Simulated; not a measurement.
# Honeycomb ZnSe monolayer from above and from the side

Honeycomb ZnSe monolayer; a = 4.064 Å in the plane. This is the relaxed structure, by PBE with D3(BJ) dispersion.

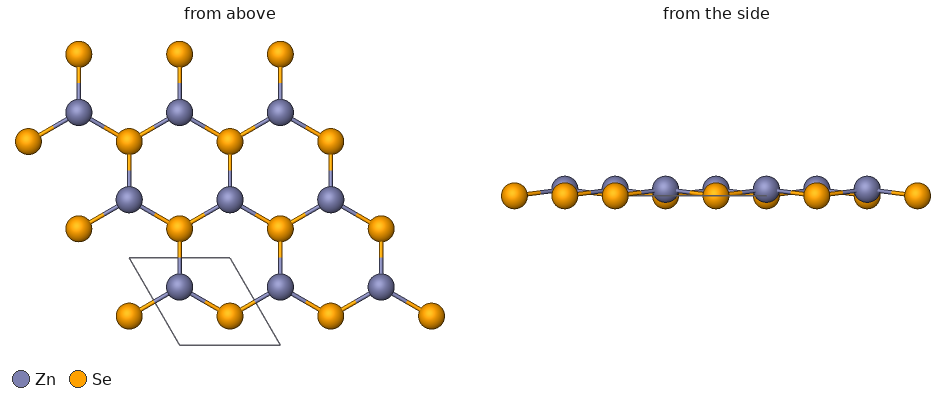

From bottom to top the planes hold Se, Zn, and the layer measures 0.26 Å from the lowest to the highest nuclei. Around each Zn lie three Se, in a flat triangle, 2.36 Å away.

Run time: 16 s on 2 threads of AMD EPYC 9R45 (Zen 5), shared host (cell relaxation, PBE-D3(BJ), ZnSe, 2 atoms, k-mesh 12×12×1, cutoff 420 eV).
